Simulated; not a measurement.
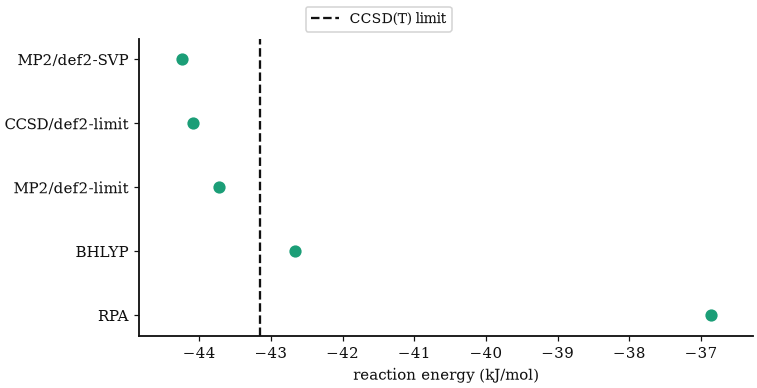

Electronic reaction energy of GaN₂H₅O ([NH2][Ga]([NH2])[OH]) + HfNH₂Cl₂F ([NH2][Hf]([F])([Cl])[Cl]) → GaN₃H₆ ([NH2][Ga]([NH2])[NH2]) + HfHOCl₂F ([OH][Hf]([F])([Cl])[Cl]) (SMILES in brackets) at several levels (functionals in def2-TZVPP unless a basis is named), isolated molecules at PBE0-D4 triple-zeta geometries, minima by their frequencies, no zero-point or thermal terms. The line is frozen-core CCSD(T) at the basis limit (MP2 extrapolated from triple and quadruple zeta, plus CCSD(T) less MP2 in a smaller set). RPA holds a correlation term that converges slowly with the basis, so part of the distance to the limit is basis error. The distance of MP2/def2-SVP to the limit includes basis error. Core potentials past Kr.

### What do zero-point energy and temperature add?

Zero-point change −0.9 kJ/mol; at 298.15 K and 1 bar the CCSD(T) limit plus thermal terms gives an enthalpy of reaction of −43.3 and a free energy of −44.1 kJ/mol (harmonic PBE0-D4 modes, ideal gas).

### Give the values.

```tsv
level	kJ/mol	less CCSD(T) limit
MP2/def2-SVP	−44.2	−1.1
CCSD/def2-limit	−44.1	−0.9
MP2/def2-limit	−43.7	−0.6
BHLYP	−42.7	0.5
RPA	−36.9	6.3
CCSD(T) limit	−43.2	0.0
```

Note: no scalar relativity up to krypton; outer-core shells are correlated without core-valence functions, which makes the correlated values less sure; spin-orbit coupling is left out, and with Hf it can shift these values.
